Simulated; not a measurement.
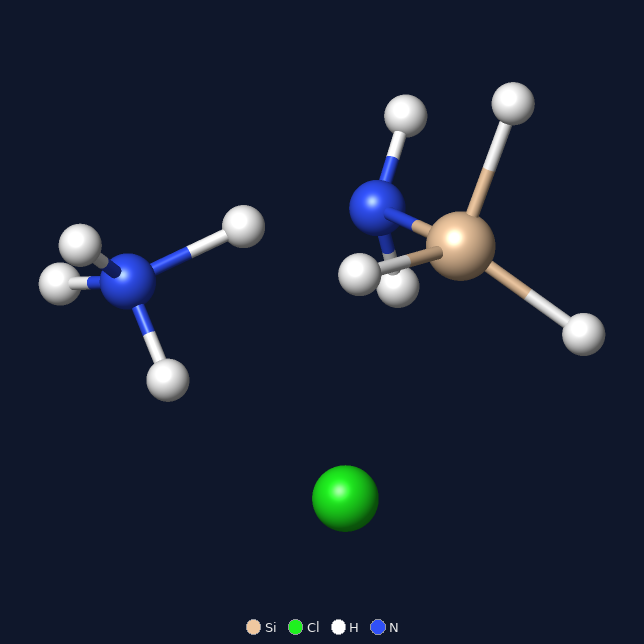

Sticks follow a distance rule. Harmonic vibrations computed with RKS PBE0-D4/def2-TZVP at a stationary point of the same level.

Question: How many imaginary frequencies does it have?

Answer: A first-order saddle point: one imaginary frequency, 809i cm⁻¹.

Question: How many vibrational modes are there, and where do they lie?

Answer: 33 modes: 809i, 95, 112, 234, 243, 274, 345, 444, 505, 587, 629, 683, 718, 740, 889, 943, 961, 1013, 1042, 1273, 1518, 1566, 1637, 1684, 1759, 2120, 2262, 2299, 2989, 3476, 3549, 3588, 3635 cm⁻¹.

Time and hardware: the PBE0-D4/def2-TZVP vibrational analysis behind this (13 atoms in its input) needed 85 s of wall time on 8 threads of Arm Neoverse V2. The host was shared, so the time is rough. The program was a development build.
